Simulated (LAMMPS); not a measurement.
# Quenching a melt: 94B₂O₃–6CaO (mol %) glass

77 atoms are held at 3000 K as a melt and then, over the shaded 135 ps, cooled to 300 K at 20 K/ps at fixed volume, with Guillot and Sator's pair potential (2007) with the boron terms of Wang and co-workers (2018) in LAMMPS; after 10 ps more at zero pressure the cell has 2.00 g/cm³. Dots are single snapshots, and so few atoms make the temperature jump about.

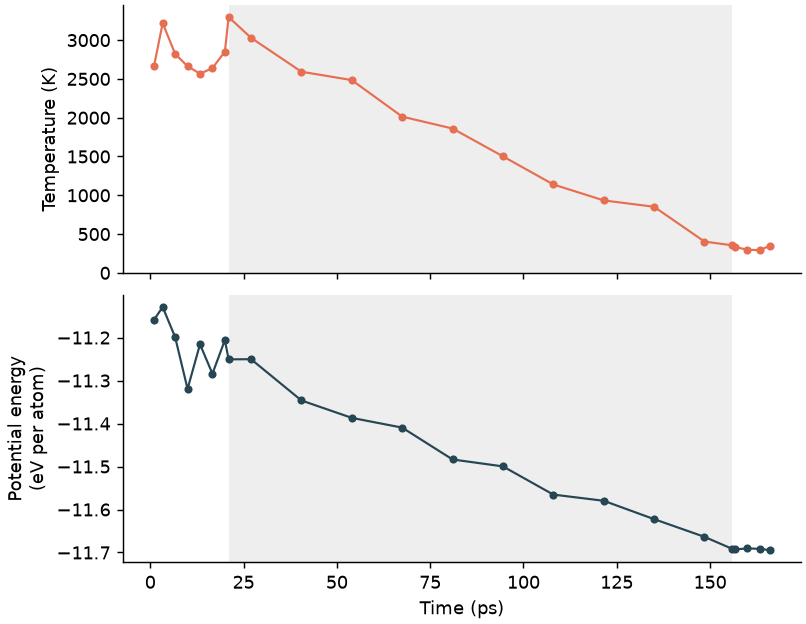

From the melt to the end the potential energy falls by 0.45 eV per atom. Atoms that swing about fixed places lose 3/2 k_B of it for each kelvin, 0.32 eV from the mean 2807 K of the melt to 313 K; the other 0.13 eV goes with the change of structure, and with the wider swings of a melt. 20 K/ps is 2 × 10¹³ K/s, far faster than a real melt is cooled.

Unless a measurement is named, the values are calculated.

Run time: 53 s on 1 thread of Arm Neoverse V2, shared host (LAMMPS, preparing the cell, CaB30O46, 77 atoms).
